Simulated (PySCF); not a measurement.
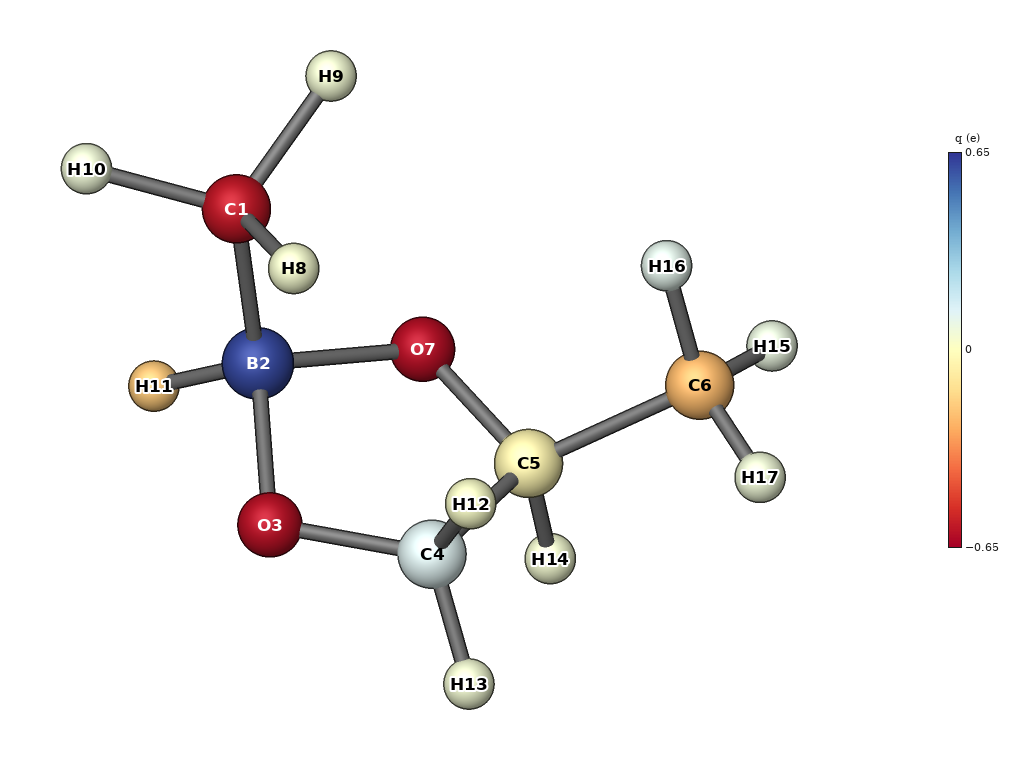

Atoms are coloured by their Mulliken charges. The species has charge −1 and is a spin singlet. Geometry: a distorted geometry made from a computed GFN2-xTB structure, not a minimum. Level of theory: PBE0/pcSseg-1, gas phase (PySCF 2.14.0).

List the Mulliken charges.

```csv
atom,value (e)
C1,−0.58
B2,0.61
O3,−0.60
C4,0.12
C5,−0.04
C6,−0.22
O7,−0.60
H8,0.04
H9,0.05
H10,0.06
H11,−0.19
H12,0.02
H13,0.05
H14,0.04
H15,0.08
H16,0.11
H17,0.06
```

Mulliken values depend strongly on the basis set and can even reverse the polarity of a bond.

Timing: the PBE0/pcSseg-1 NMR shielding run behind this (17 atoms in its input) took 38 s (wall time) on one thread of Arm Neoverse N1, with a peak memory of 0.75 GiB. The host was shared, so the time is rough.
